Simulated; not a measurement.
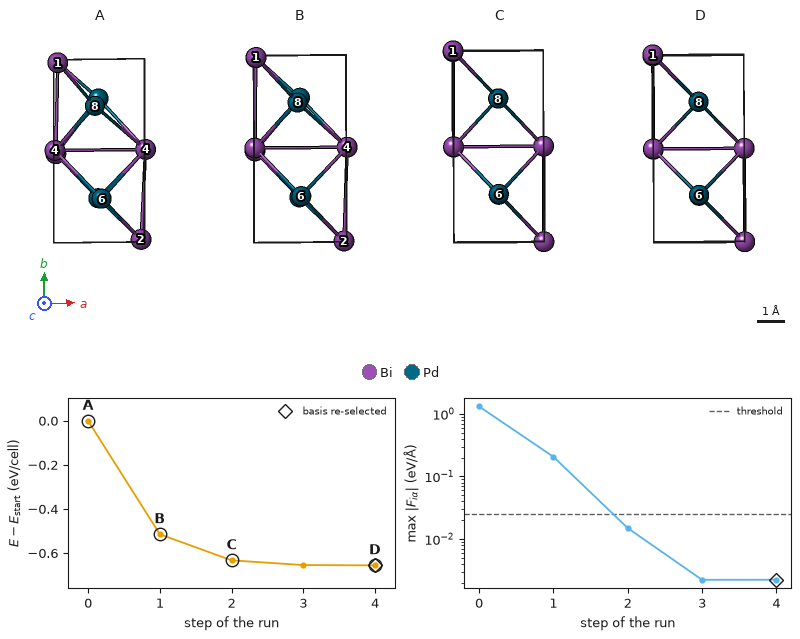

Frames of a relaxation of solid BiPd (a generated structure, set up in P1) (coarse preliminary run), marked on the history of the run. A ball-and-stick model of the cell of the calculation, seen along the c axis.

All numbers below come from an electronic-structure code, DFT PBE, scalar-relativistic, plane waves, PAW.

The input:
```yaml
crystal:
  lattice:
    - [0.0198050128, 0.0012252087, 3.4405229348]
    - [6.954307712, -0.0427556615, 0.0396100255]
    - [-0.0427556615, 7.062694708, 0.0024504174]
  atoms:
    - { symbol: Bi, position: [0.0424867065, -0.016263176, -0.0023449984] }
    - { symbol: Bi, position: [-0.0375989172, 0.0133269162, 0.5252758711] }
    - { symbol: Bi, position: [0.0214919845, 0.4868795132, 0.0266513025] }
    - { symbol: Bi, position: [0.0115759525, 0.5045322028, 0.4763797523] }
    - { symbol: Pd, position: [0.4900889979, 0.2410163642, 0.22669364] }
    - { symbol: Pd, position: [0.5266542201, 0.2385418929, 0.745376809] }
    - { symbol: Pd, position: [0.4923560468, 0.7859974455, 0.24229353] }
    - { symbol: Pd, position: [0.4529450089, 0.7459688413, 0.7596740936] }
basis:
  ecutwfc: 420
kpoints:
  mp_grid: { grid: [6, 4, 4] }
hamiltonian:
  xc: pbe
scf:
  occupations: { method: gaussian, width: 0.2 }
  lower_state_search: "off"
output:
  forces: true
  stress: true
  eigenvalues: true
relax:
  adjacent_minimum: "off"
  f_tol: 0.025
  max_steps: 60
  cell: { stress_tol: 0.25 }
```

Launched with:
```bash
dft run input.yaml --threads 1 --pin off --max-ram 3072MiB --backend cpu --events-out ev --progress --plain --runs-dir out
```

**What happens along the run?**

Pd7 moves most relative to the cell: 0.26 Å along [1 −3 1]. Largest moves by element: Pd 0.26 Å, Bi 0.24 Å. The volume changes by +2.7 %, with a 3.441 → 3.451 Å (+0.3 %), b 6.955 → 7.105 Å (+2.2 %), c 7.063 → 7.080 Å (+0.2 %), α 90.7° → 90.1°, γ 89.3° → 90.0°. Among the contacts that change: Bi2–Pd6 2.646 → 3.049 Å, Bi3–Bi4 3.177 → 3.536 Å, Bi1–Pd7 2.699 → 3.046 Å, Bi3–Bi4 (another image) 3.890 → 3.543 Å. Within 0.06 Å the space group is P1 at the start and P4/mmm at the end; at a tighter tolerance small leftover displacements or strains of the cell lower it. After 3 accepted moves (4 points after the start) the energy has fallen by 0.655 eV per cell of the calculation. The largest force component goes from 1.3 to 0.0022 eV/Å. The pressure goes from 5.35 to −0.04 GPa. At 1 point the geometry stayed and the basis and grid were re-selected for the new cell (energy shift of 1.2 meV per cell of the calculation at most each time). From step 0 to 1: Bi3 moves most (0.20 Å), volume +6.5 %, energy −0.514 eV per cell of the calculation. From step 1 to 2: Pd7 moves most (0.16 Å), volume −3.8 %, energy −0.118 eV per cell of the calculation. From step 2 to 4: volume +0.3 %, energy −22.7 meV per cell of the calculation.

```tsv
step	E − E(0), meV/atom	largest force component, eV/Å	pressure, GPa	volume, Å³/atom	note
0	0.00	1.3176	5.35	21.122	
1	-64.27	0.2069	-2.63	22.501	
2	-79.05	0.0150	0.24	21.643	
3	-81.73	0.0022	-0.03	21.702	
4	-81.89	0.0022	-0.04	21.702	same geometry, new basis
```

Timing: the PBE cell relaxation behind this (8 atoms in its input) took 6.4 min of wall time on one thread of Arm Neoverse V2, with a peak memory of 0.73 GiB. The host was shared with other jobs. The program was a development build.
